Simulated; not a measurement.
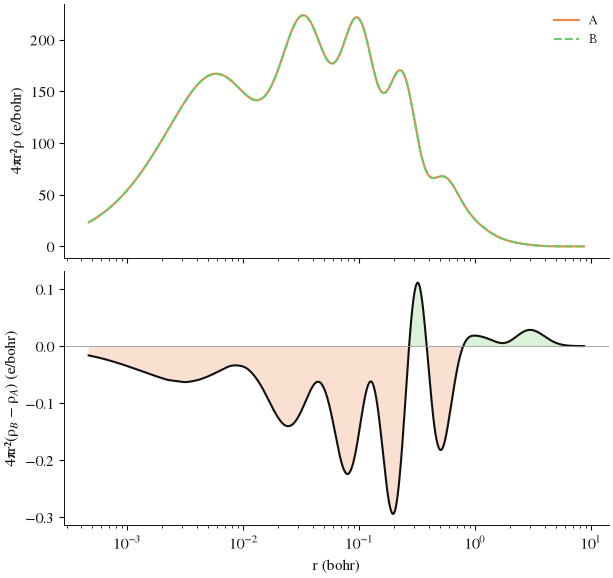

The hassium ion Hs⁺ in [Rn] 5f14 6d5 7s2 (high spin) was computed by two methods: Slater X-alpha with alpha = 0.667; Slater X-alpha with alpha = 0.705. Both runs are scalar-relativistic, spin-polarised and spherical. Computed with the in-house radial solver.

The plot shows both radial densities and the radial density of run B less that of run A; on the logarithmic r axis, areas aren't charges.

A is Slater X-alpha with alpha = 0.705 and B is Slater X-alpha with alpha = 0.667.

Question: How do the two densities differ?

Answer: B holds 0.081 electrons more than A where the difference is positive (most at r = 0.32 bohr) and as many fewer where it is negative (most at r = 0.20 bohr), out of 107 electrons.

Run times: two timed runs behind this needed 0.39 s of wall time each, on one thread (processor not recorded).
